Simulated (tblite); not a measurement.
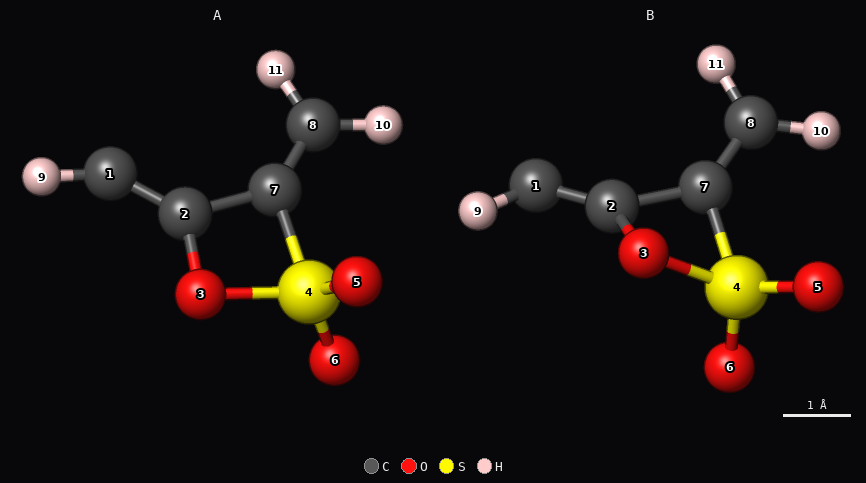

Two geometries of C$_{4}$H$_{3}$O$_{3}$S (multiplicity 2), drawn at one scale. One is the start of a relaxation, the other its converged end. Style: ball-and-stick. Shown at a tilt.

Method: GFN2-xTB geometry optimisation, gas phase (tblite 0.8.0). 

Question: Which one is relaxed?

Answer: Structure A is the relaxed one. The energy falls by 1.418 eV in 58 geometry steps. O3 moves most after the best rigid fit: 0.78 Å. Largest moves by element: O 0.78 Å, H 0.53 Å, C 0.46 Å, S 0.11 Å. Some distances before and after: S4–O5 1.506 → 1.422 Å, S4–C7 1.730 → 1.805 Å, S4–O6 1.490 → 1.422 Å, C1–H9 1.098 → 1.060 Å. Among the angles between lasting bonds that change: C2–C1–H9 114.7° → 144.6°, O3–C2–C7 87.5° → 101.1°, C1–C2–O3 138.4° → 127.7°. The run took 0.27 s on 1 thread of Arm Neoverse V2, with other jobs on the host.
